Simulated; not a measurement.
# Where in k electrons pass: Σ3(111) grain boundary in bcc W with Ag (substitutional)

Electrons pass Σ3(111) grain boundary in bcc W with Ag (substitutional) along the stacking direction (PBE). Each point is one wave vector in the plane, which is kept on the way through; one spin is counted, at the Fermi level. The mesh has 16 × 16 points. Spin–orbit coupling is left out. The cell repeats in the plane, so there is one such atom to every 17 Å².

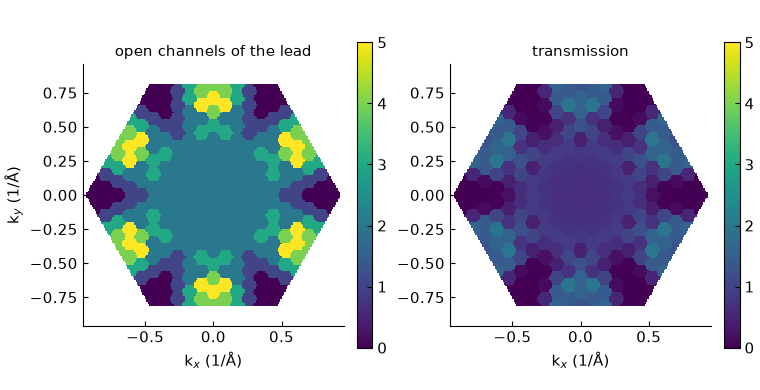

Averaged over the zone the lead offers 2.12 channels a cell and 0.77 passes, 36 %. Over 12 % of the zone the lead has no channel at this energy, so nothing can pass there.

Values given without a source come from calculations.

Measured cost: 4.1 min on 4 threads of Intel Xeon Platinum 8488C (Sapphire Rapids), shared host (SCF and transmission, PBE, AgW46, 47 atoms, k-mesh 7×7×1, cutoff 420 eV).
